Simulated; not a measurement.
CmAs: geometry relaxation (part 1 of 2)

CmAs (P6₃/mmc, 4 atoms in the cell), computed with DFT PBEsol, scalar-relativistic, plane waves, PAW, spin-polarised.

The structure was built on a prototype by a generator; it need not be a known phase. It belongs to a series of runs on one base structure; here: volume × 1.020. Figures and captions count atoms from 1; the log counts them from 0 in places.

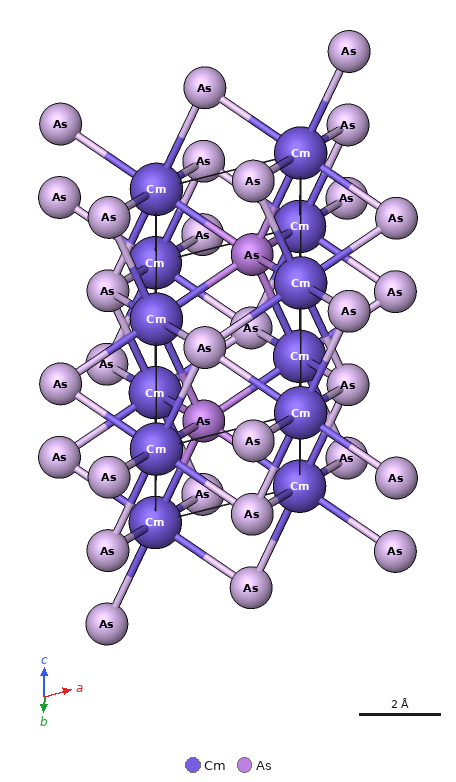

Figure 1. The structure as given in the input (ball-and-stick view of the cell of the calculation, seen at an oblique angle; neighbours outside the cell are drawn fainter).

**Input**
```yaml
crystal:
  lattice:
    - [4.1018862828, 0.0, 0.0]
    - [-2.0509431414, 3.5523377243, 0.0]
    - [0.0, 0.0, 7.1604239634]
  atoms:
    - { symbol: Cm, position: [0.0, 0.0, 0.0], spin: 7.36 }
    - { symbol: Cm, position: [0.0, 0.0, 0.5], spin: 7.36 }
    - { symbol: As, position: [0.3333333333, 0.6666666667, 0.25] }
    - { symbol: As, position: [0.6666666667, 0.3333333333, 0.75] }
basis:
  ecutwfc: 420
  ecutrho_ratio: 4
kpoints:
  mp_grid: { grid: [10, 10, 6] }
hamiltonian:
  xc: pbesol
scf:
  occupations: { method: gaussian, width: 0.05 }
output:
  forces: true
  stress: true
  eigenvalues: true
  populations: true
magnetization:
  spin_polarized: true
relax:
  f_tol: 0.01
  max_steps: 40
  cell: { stress_tol: 0.1, fix: [volume] }
```

Machine: 4 threads of Arm Neoverse N1, 54 GiB of memory available, shared host.

Run as:
```bash
dft run input.yaml --threads 4 --pin off --max-ram 4096MiB --backend cpu --events-out ev --progress --plain --runs-dir out
```

**What the program printed**
```
Cm: projections on atomic orbitals take those of the free atom [Xe 4f14 5d10] 5f7 6s2 6p6 6d1 7s2, of charge +0.00 (hamiltonian.pseudopotentials.projection_atoms); the dataset's partial waves leave at most 1.5e-4 of an orbital's norm unspanned inside its sphere
Engine: dft, aarch64-unknown-linux-gnu
Pseudopotentials: kind: paw
Pseudopotential: Cm, paw, valence charge 18, recommended cutoff 420 eV (normal), Cm.paw
Pseudopotential: As, paw, valence charge 15, recommended cutoff 420 eV (normal), As.paw
Functional definition: PBEsol
  exchange = pbesol_x
  correlation = pbesol_c
Crystal: 4 atoms, lattice volume = 104.337 Å³
Basis set: ecut = 420 eV, 2027 PW (Γ), exchange–correlation on 60×60×96 points (8 copies of the dense FFT grid, shifted against one another)
Bands: 49, of which v1, the nominal top of the filled ones, is band 33 counted from 1 (32 counted from 0)
Symmetry: 24 space group operations
Space group: P63/mmc (ITA 194), of the structure as read, at distance tolerance 4.7e-5 Å
Magnetic group: BNS 194.263 (UNI 1493), of the structure as read, at distance tolerance 4.7e-5 Å
k-points: 56 of 600
Non-local potential: Cm, projectors of the file, l = 0: 3, l = 1: 2, l = 2: 2, l = 3: 3
Non-local potential: As, projectors of the file, l = 0: 2, l = 1: 2, l = 2: 3, l = 3: 1
PAW form: soft (Blöchl's): semilocal exchange-correlation on the pseudo side does not see the compensation charge
PAW frozen core: Cm, regenerated for the run's functional, and the local potential with it (the file was generated under x = pbe(κ = 0.804, μ = 0.2195149727645171), c = pbe(β = 0.06672455060314922))
PAW frozen core: As, regenerated for the run's functional, and the local potential with it (the file was generated under x = pbe(κ = 0.804, μ = 0.2195149727645171), c = pbe(β = 0.06672455060314922))
PAW one-centre angular grid: Cm, 590 points (default); XC on 64 Gauss nodes
PAW one-centre angular grid: As, 590 points (default); XC on 64 Gauss nodes
Initial density: superposition of atomic densities (chi_scale 0.1, normalization cell, long waves kept (reshape's long-wave potential 0.00 eV rms))
Starting moments: Σ|m| = 14.72 μB on 2 of 4 sites
Initial wavefunctions: pseudopotential atomic-orbital guess
Functional: x = pbesol(κ = 0.804, μ = 0.12345679012345678), c = pbesol(β = 0.046)
SCF iter   1: F=—  HF=-41619.231748 eV  |F-HF|=—  |Δ(HF+E_count)|=         —  Δρ=2.60e-2 (↑2.60e-2 ↓2.30e-2)  dr2=3.63e0  dr2_m=3.50e-2  M=13.990 μB ∫|m|=14.316 μB  β_m=0.30  ethr=3.10e-3  ⟨swp⟩=5.9  Hψ=17979  notcnv=0  defer=20
Mixer restart at iter 1: flushing history
preconditioner: auto → Kerker (q_TF=auto, 2.528 Å⁻¹)  [metal: Δε(μ)=0.015 eV  Ē_g=11.058 eV  σ=0.050 eV  W_gap=0.17  n_scr=34 (ndim 8)  ℏωp=23.6 eV  f_vac=0.000  D(μ)=1.02/eV (n_scr^D=2)]
spin=Collinear: Kerker preconditioning applied to the charge; magnetization (m = ρ↑ − ρ↓) channel mixes plain (no charge-response kernel on spin).
SCF iter   2: F=—  HF=-41618.739145 eV  |F-HF|=—  |Δ(HF+E_count)|=   4.93e-1  Δρ=1.72e-2 (↑1.72e-2 ↓1.69e-2)  dr2=1.69e0  dr2_m=1.50e-2  M=13.997 μB ∫|m|=14.308 μB  β_m=0.54  ethr=3.10e-3  ⟨swp⟩=2.4  Hψ=8634  notcnv=0  defer=466
SCF iter   3: F=—  HF=-41618.302818 eV  |F-HF|=—  |Δ(HF+E_count)|=   4.36e-1  Δρ=5.49e-3 (↑5.31e-3 ↓5.49e-3)  dr2=1.35e-1  dr2_m=8.92e-4  M=14.000 μB ∫|m|=14.306 μB  β_m=0.65  ethr=2.57e-3  ⟨swp⟩=2.1  Hψ=8312  notcnv=0  defer=466
SCF iter   4: F=—  HF=-41618.270430 eV  |F-HF|=—  |Δ(HF+E_count)|=         —  Δρ=2.24e-3 (↑1.48e-3 ↓2.24e-3)  dr2=1.74e-2  dr2_m=3.98e-4  M=14.000 μB ∫|m|=14.338 μB  β_m=0.65  ethr=2.05e-4  ⟨swp⟩=2.2  Hψ=8727  notcnv=0  defer=469
Mixer restart at iter 4: flushing history
SCF iter   5: F=—  HF=-41618.278242 eV  |F-HF|=—  |Δ(HF+E_count)|=   7.81e-3  Δρ=1.65e-3 (↑9.16e-4 ↓1.65e-3)  dr2=8.46e-3  dr2_m=2.98e-4  M=14.000 μB ∫|m|=14.355 μB  β_m=0.71  ethr=2.63e-5  ⟨swp⟩=2.0  Hψ=7362  notcnv=0  defer=469
SCF iter   6: F=—  HF=-41618.283302 eV  |F-HF|=—  |Δ(HF+E_count)|=   5.06e-3  Δρ=4.40e-4 (↑4.08e-4 ↓4.40e-4)  dr2=6.22e-4  dr2_m=7.94e-5  M=14.000 μB ∫|m|=14.381 μB  β_m=0.73  ethr=1.28e-5  ⟨swp⟩=2.5  Hψ=9993  notcnv=0  defer=469
SCF iter   7: F=—  HF=-41618.282922 eV  |F-HF|=—  |Δ(HF+E_count)|=   3.80e-4  Δρ=2.45e-4 (↑2.45e-4 ↓1.57e-4)  dr2=9.44e-5  dr2_m=6.65e-6  M=14.000 μB ∫|m|=14.386 μB  β_m=0.85  ethr=9.43e-7  ⟨swp⟩=2.0  Hψ=8961  notcnv=0  defer=469
SCF iter   8: F=—  HF=-41618.283128 eV  |F-HF|=—  |Δ(HF+E_count)|=   2.06e-4  Δρ=7.54e-5 (↑5.61e-5 ↓7.54e-5)  dr2=2.61e-5  dr2_m=4.47e-7  M=14.000 μB ∫|m|=14.383 μB  β_m=0.92  ethr=1.43e-7  ⟨swp⟩=2.0  Hψ=8958  notcnv=0  defer=469
SCF iter   9: F=—  HF=-41618.283140 eV  |F-HF|=—  |Δ(HF+E_count)|=   1.18e-5  Δρ=4.90e-5 (↑4.90e-5 ↓3.83e-5)  dr2=1.18e-5  dr2_m=9.00e-8  M=14.000 μB ∫|m|=14.383 μB  β_m=0.89  ethr=3.95e-8  ⟨swp⟩=2.4  Hψ=7808  notcnv=0  defer=469
SCF iter  10: F=—  HF=-41618.283140 eV  |F-HF|=—  |Δ(HF+E_count)|=   6.69e-7  Δρ=1.54e-5 (↑1.54e-5 ↓9.85e-6)  dr2=5.68e-7  dr2_m=6.77e-8  M=14.000 μB ∫|m|=14.382 μB  β_m=0.85  ethr=1.78e-8  ⟨swp⟩=2.0  Hψ=7836  notcnv=0  defer=469
SCF iter  11: F=—  HF=-41618.283140 eV  |F-HF|=—  |Δ(HF+E_count)|=   8.74e-8  Δρ=4.43e-6 (↑4.43e-6 ↓3.16e-6)  dr2=7.35e-8  dr2_m=2.12e-9  M=14.000 μB ∫|m|=14.382 μB  β_m=0.93  ethr=8.60e-10  ⟨swp⟩=2.0  Hψ=8956  notcnv=0  defer=469
SCF iter  12: F=-41618.283140 eV  HF=-41618.283140 eV  |F-HF|=2.56e-9  |Δ(HF+E_count)|=   1.85e-8  Δρ=1.07e-6 (↑1.04e-6 ↓1.07e-6)  dr2=7.19e-9  dr2_m=2.23e-10  M=14.000 μB ∫|m|=14.382 μB  ethr=1.11e-10  ⟨swp⟩=8.0  Hψ=21197  notcnv=0
SCF 1 converged in 12 iterations: F = -41618.283140 eV  dr2 = 7.19e-9
  greatest PAW one-centre occupation: 0.999 electrons in one spin orbital (limit 2), on the As atom at site 3 (counted from 0), in its partial waves of l = 2
relax step   1: F+E_penalty+E_count = -41618.28314034 eV  Δ(F+E_penalty+E_count) = +0.000e0 eV  max|allowed force component| = 1.359e-17 eV/Å  Δτ_max = 0.0000 Å  P = -1.404 GPa  Ω = 104.337 Å³  fix = [volume]  reactions: volume -1.404 GPa  (12 SCF iters, dr2 threshold 1.00e-7 eV, accepted)
Initial density: handed on by an earlier stage of this run
Starting moments: Σ|m| = 14.72 μB on 2 of 4 sites; this step starts from the density that it was given
Initial wavefunctions: those handed on with the density
iter 1 solved again at ethr=3.38e-8 eV; its pass at ethr=3.10e-3 eV (dr2=2.23e-5 eV) is discarded
SCF iter   1: F=—  HF=-41618.283029 eV  |F-HF|=—  |Δ(HF+E_count)|=         —  Δρ=3.77e-4 (↑3.35e-4 ↓3.77e-4)  dr2=3.45e-5  dr2_m=1.11e-4  M=14.000 μB ∫|m|=14.382 μB  β_m=0.65  ethr=3.38e-8  ⟨swp⟩=3.0  Hψ=26370  notcnv=0
preconditioner: auto → Kerker (q_TF=auto, 2.528 Å⁻¹)  [metal: Δε(μ)=0.041 eV  Ē_g=11.010 eV  σ=0.050 eV  W_gap=0.42  n_scr=34 (ndim 8)  ℏωp=23.6 eV  f_vac=0.000  D(μ)=0.56/eV (n_scr^D=2)]
spin=Collinear: Kerker preconditioning applied to the charge; magnetization (m = ρ↑ − ρ↓) channel mixes plain (no charge-response kernel on spin).
SCF iter   2: F=—  HF=-41618.283103 eV  |F-HF|=—  |Δ(HF+E_count)|=   7.39e-5  Δρ=1.54e-4 (↑1.33e-4 ↓1.54e-4)  dr2=8.90e-6  dr2_m=1.72e-5  M=14.000 μB ∫|m|=14.382 μB  β_m=0.65  ethr=3.38e-8  ⟨swp⟩=2.0  Hψ=9101  notcnv=0
SCF iter   3: F=—  HF=-41618.283116 eV  |F-HF|=—  |Δ(HF+E_count)|=   1.37e-5  Δρ=1.33e-5 (↑1.18e-5 ↓1.33e-5)  dr2=6.41e-7  dr2_m=1.53e-8  M=14.000 μB ∫|m|=14.382 μB  β_m=0.82  ethr=1.35e-8  ⟨swp⟩=2.0  Hψ=9166  notcnv=0
SCF iter   4: F=—  HF=-41618.283117 eV  |F-HF|=—  |Δ(HF+E_count)|=   2.67e-7  Δρ=6.93e-6 (↑6.93e-6 ↓5.47e-6)  dr2=1.94e-7  dr2_m=2.28e-9  M=14.000 μB ∫|m|=14.382 μB  β_m=0.85  ethr=9.71e-10  ⟨swp⟩=2.6  Hψ=8689  notcnv=0
SCF iter   5: F=-41618.283117 eV  HF=-41618.283117 eV  |F-HF|=8.43e-9  |Δ(HF+E_count)|=   3.68e-9  Δρ=2.08e-6 (↑1.71e-6 ↓2.08e-6)  dr2=2.43e-8  dr2_m=1.06e-9  M=14.000 μB ∫|m|=14.382 μB  ethr=1.00e-10  ⟨swp⟩=4.1  Hψ=16596  notcnv=0
SCF 2 converged in 5 iterations: F = -41618.283117 eV  dr2 = 2.43e-8
relax step   2: F+E_penalty+E_count = -41618.28311656 eV  Δ(F+E_penalty+E_count) = +2.377e-5 eV  max|allowed force component| = 6.939e-18 eV/Å  Δτ_max = 0.0000 Å  P = -1.361 GPa  Ω = 104.337 Å³  energy of the carried Pulay correction = +2.652e-6 eV  fix = [volume]  (5 SCF iters, dr2 threshold 6.61e-8 eV, rejected (line search))
iter 1 solved again at ethr=9.19e-9 eV; its pass at ethr=3.10e-3 eV (dr2=6.06e-6 eV) is discarded
SCF iter   1: F=—  HF=-41618.283249 eV  |F-HF|=—  |Δ(HF+E_count)|=         —  Δρ=1.98e-4 (↑1.75e-4 ↓1.98e-4)  dr2=9.46e-6  dr2_m=3.03e-5  M=14.000 μB ∫|m|=14.382 μB  β_m=0.65  ethr=9.19e-9  ⟨swp⟩=3.0  Hψ=26164  notcnv=0
preconditioner: auto → Kerker (q_TF=auto, 2.528 Å⁻¹)  [metal: Δε(μ)=0.041 eV  Ē_g=11.010 eV  σ=0.050 eV  W_gap=0.43  n_scr=34 (ndim 8)  ℏωp=23.6 eV  f_vac=0.000  D(μ)=0.55/eV (n_scr^D=2)]
spin=Collinear: Kerker preconditioning applied to the charge; magnetization (m = ρ↑ − ρ↓) channel mixes plain (no charge-response kernel on spin).
SCF iter   2: F=—  HF=-41618.283269 eV  |F-HF|=—  |Δ(HF+E_count)|=   2.01e-5  Δρ=8.08e-5 (↑6.97e-5 ↓8.08e-5)  dr2=2.37e-6  dr2_m=4.73e-6  M=14.000 μB ∫|m|=14.382 μB  β_m=0.65  ethr=9.19e-9  ⟨swp⟩=2.0  Hψ=9104  notcnv=0
SCF iter   3: F=—  HF=-41618.283273 eV  |F-HF|=—  |Δ(HF+E_count)|=   3.70e-6  Δρ=6.58e-6 (↑5.80e-6 ↓6.58e-6)  dr2=1.41e-7  dr2_m=3.86e-9  M=14.000 μB ∫|m|=14.382 μB  β_m=0.82  ethr=3.60e-9  ⟨swp⟩=2.0  Hψ=9171  notcnv=0
SCF iter   4: F=—  HF=-41618.283273 eV  |F-HF|=—  |Δ(HF+E_count)|=   6.66e-8  Δρ=3.01e-6 (↑3.01e-6 ↓2.14e-6)  dr2=2.82e-8  dr2_m=9.19e-10  M=14.000 μB ∫|m|=14.382 μB  β_m=0.86  ethr=2.13e-10  ⟨swp⟩=2.2  Hψ=8098  notcnv=0
SCF iter   5: F=—  HF=-41618.283273 eV  |F-HF|=—  |Δ(HF+E_count)|=   4.15e-9  Δρ=8.34e-7 (↑8.34e-7 ↓8.31e-7)  dr2=4.37e-9  dr2_m=1.92e-10  M=14.000 μB ∫|m|=14.382 μB  β_m=0.93  ethr=4.28e-11  ⟨swp⟩=2.0  Hψ=7427  notcnv=0
SCF iter   6: F=—  HF=-41618.283273 eV  |F-HF|=—  |Δ(HF+E_count)|=  9.46e-11  Δρ=2.91e-7 (↑2.91e-7 ↓2.70e-7)  dr2=5.08e-10  dr2_m=1.59e-12  M=14.000 μB ∫|m|=14.382 μB  β_m=0.97  ethr=6.62e-12  ⟨swp⟩=2.0  Hψ=7151  notcnv=0
SCF iter   7: F=—  HF=-41618.283273 eV  |F-HF|=—  |Δ(HF+E_count)|=  1.16e-10  Δρ=1.49e-7 (↑8.23e-8 ↓1.49e-7)  dr2=4.79e-11  dr2_m=6.04e-12  M=14.000 μB ∫|m|=14.382 μB  β_m=0.92  ethr=1.00e-12  ⟨swp⟩=2.0  Hψ=8905  notcnv=0
SCF iter   8: F=-41618.283273 eV  HF=-41618.283273 eV  |F-HF|=4.37e-11  |Δ(HF+E_count)|=    0.00e0  Δρ=1.19e-7 (↑4.76e-8 ↓1.19e-7)  dr2=3.95e-11  dr2_m=3.07e-12  M=14.000 μB ∫|m|=14.382 μB  ethr=1.00e-12  ⟨swp⟩=2.0  Hψ=15303  notcnv=0
SCF 3 converged in 8 iterations: F = -41618.283273 eV  dr2 = 3.95e-11
relax step   3: F+E_penalty+E_count = -41618.28327282 eV  Δ(F+E_penalty+E_count) = -1.325e-4 eV  max|allowed force component| = 1.156e-17 eV/Å  Δτ_max = 0.0000 Å  P = -1.384 GPa  Ω = 104.337 Å³  energy of the carried Pulay correction = +1.265e-6 eV  fix = [volume]  reactions: volume -1.384 GPa  (8 SCF iters, accepted)
Initial wavefunctions: pseudopotential atomic-orbital guess (no wavefunctions were taken with the density)
iter 1 solved again at ethr=2.06e-8 eV; its pass at ethr=3.10e-3 eV (dr2=1.36e-5 eV) is discarded
SCF iter   1: F=—  HF=-41618.283278 eV  |F-HF|=—  |Δ(HF+E_count)|=         —  Δρ=2.33e-6 (↑2.33e-6 ↓1.66e-6)  dr2=6.17e-10  dr2_m=2.80e-9  M=14.000 μB ∫|m|=14.382 μB  β_m=0.65  ethr=2.06e-8  ⟨swp⟩=3.9  Hψ=35272  notcnv=0
eigensolver tolerance schedule: the retry pair's looser diagonalisation over-reported the residual by 21973.16 of it (diagonalisation noise at 0.17 of the residual, at the tolerance the schedule requests for it); recorded, not acted on — ethr = c·dr2/N_el stays at c = 1.0e-1
spin=Collinear: Kerker preconditioning applied to the charge; magnetization (m = ρ↑ − ρ↓) channel mixes plain (no charge-response kernel on spin).
SCF iter   2: F=—  HF=-41618.283278 eV  |F-HF|=—  |Δ(HF+E_count)|=   4.35e-8  Δρ=9.28e-7 (↑9.28e-7 ↓7.07e-7)  dr2=8.51e-11  dr2_m=4.87e-10  M=14.000 μB ∫|m|=14.382 μB  β_m=0.65  ethr=1.00e-12  ⟨swp⟩=3.2  Hψ=11225  notcnv=0
SCF iter   3: F=—  HF=-41618.283278 eV  |F-HF|=—  |Δ(HF+E_count)|=  5.38e-10  Δρ=8.37e-8 (↑4.00e-8 ↓8.37e-8)  dr2=4.06e-12  dr2_m=2.82e-12  M=14.000 μB ∫|m|=14.382 μB  β_m=0.70  ethr=1.00e-12  ⟨swp⟩=2.2  Hψ=7815  notcnv=0
SCF iter   4: F=-41618.283278 eV  HF=-41618.283278 eV  |F-HF|=0.00e0  |Δ(HF+E_count)|=    0.00e0  Δρ=3.41e-8 (↑1.85e-8 ↓3.41e-8)  dr2=2.86e-12  dr2_m=1.69e-13  M=14.000 μB ∫|m|=14.382 μB  ethr=1.00e-12  ⟨swp⟩=2.1  Hψ=14634  notcnv=0
SCF 4 converged in 4 iterations: F = -41618.283278 eV  dr2 = 2.86e-12
relax step   4: F+E_penalty+E_count = -41618.28327814 eV  Δ(F+E_penalty+E_count) = -5.320e-6 eV  max|allowed force component| = 1.012e-17 eV/Å  Δτ_max = 0.0000 Å  P = -1.384 GPa  Ω = 104.337 Å³  fix = [volume]  reactions: volume -1.384 GPa  stress off target by 2.91e-5 GPa on what of the cell is left free  SCF on the basis re-selected at this cell (its energy is not comparable with the rows above)  (4 SCF iters)
```

The PBEsol fixed-volume relaxation behind this (4 atoms in its input) took 67 s on 4 threads of Arm Neoverse N1. The machine was shared, and the program was a development build.
